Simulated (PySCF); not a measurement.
```
atom    x (Å)    y (Å)    z (Å)
   N  -1.0416   1.8589  -0.0086
  Si  -0.3936   0.2660   0.0244
   C  -1.8893  -0.8513   0.4395
   F  -2.9734  -0.5232  -0.3546
   C   0.8627  -0.3832  -1.2672
  Si   2.1881  -0.4617   0.1088
   N   0.9258   0.1129   1.1546
   H  -0.4423   2.6362  -0.2318
   H  -1.9648   1.9969  -0.3861
   H  -2.2193  -0.7238   1.4714
   H  -1.6899  -1.9092   0.2653
   H   0.6271  -1.3348  -1.7326
   H   1.0836   0.3138  -2.0695
   H   3.2943   0.4885  -0.0215
   H   2.6702  -1.7983   0.4587
   H   0.9548   0.3212   2.1377
```

Geometry: GFN2-xTB.

All numbers below come from PBE0/pcSseg-1, SCF density, gas phase, non-relativistic in PySCF.

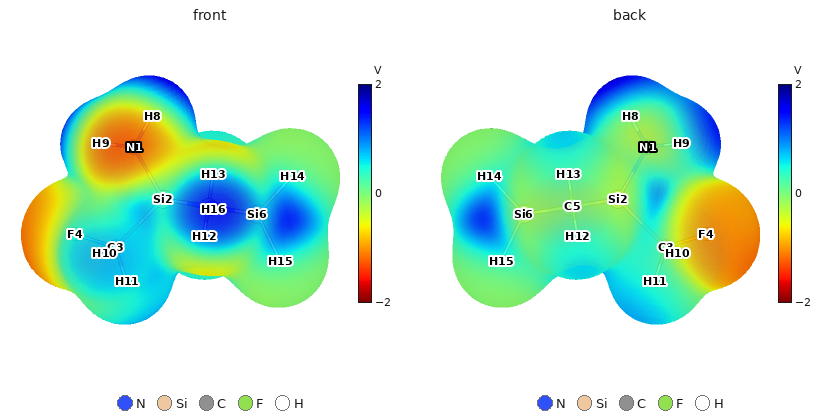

C2H9FN2Si2. The molecular electrostatic potential painted on the density surface at 0.002 e/bohr³, seen from the front and from behind; red is negative and blue positive.

Question: Where is the surface potential most negative and most positive?

Answer: The most negative region (about −1.2 V) lies over N1, the most positive (about +1.6 V) over H8. N1 is a likely acceptor of a hydrogen bond.

Question: What dipole moment does the calculation give?

Answer: Its dipole moment is 1.21 D.

Run time: the PBE0/pcSseg-1 NMR shielding run behind this (16 atoms in its input) needed 62 s of wall time on one thread of Arm Neoverse N1, with a peak memory of 0.82 GiB. The host was shared with other jobs.
